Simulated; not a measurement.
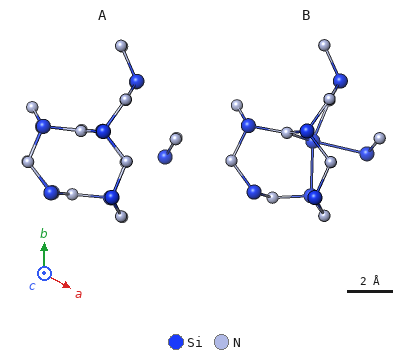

Two geometries of a defect cell of composition Si18N23 (cell charge −1), drawn at one scale. One is the start of a relaxation, the other its converged end. Style: ball-and-stick. Shown: the atoms within 4.2 Å of the atom that moves most (axes of the cell of the calculation (origin shifted)), along the c axis.

Computed with DFT, PBEsol, PAW, plane waves. Settings: plane-wave cutoff 420 eV; k-point mesh 1 × 1 × 1; mesh shifted by (0.25, 0.25, 0.25); no spin polarisation; atoms relaxed in a fixed cell; force threshold 0.03 eV/Å; at most 80 steps.

Which of the two is the end point?

Answer. Structure B is the relaxed one. Over 7 accepted moves (8 points after the start) the energy falls by 2.522 eV per cell of the calculation. Largest force component: 2.9 eV/Å at the start, 0.021 eV/Å at the end. The line search rejected the trial step at point 5 of the run. The atom that moves furthest is a Si atom (0.52 Å along [1 −1 0]). Largest moves by element: Si 0.52 Å, N 0.23 Å. The lattice vectors keep their values. Some distances before and after: Si–Si 2.991 → 2.442 Å, Si–Si 3.024 → 2.484 Å, N–Si 1.737 → 1.979 Å, N–Si 1.731 → 1.867 Å. New bonds form: Si–Si (2.99 → 2.44 Å), Si–Si (3.02 → 2.48 Å). Bond angles that change, for instance: N–Si–N 108.8° → 92.8°, N–Si–N 113.6° → 98.9°, N–Si–N 107.0° → 92.9°. Cost: 17 s on 1 × NVIDIA H100 80GB HBM3 with 2 threads of AMD EPYC 7R13 Processor, peak memory 1.2 GiB.

Limits of the set-up: the periodic images lie only 7.6 Å apart, so the values are limited by the cell's size; the cell is charged, on a uniform background, and energies carry no finite-size correction.
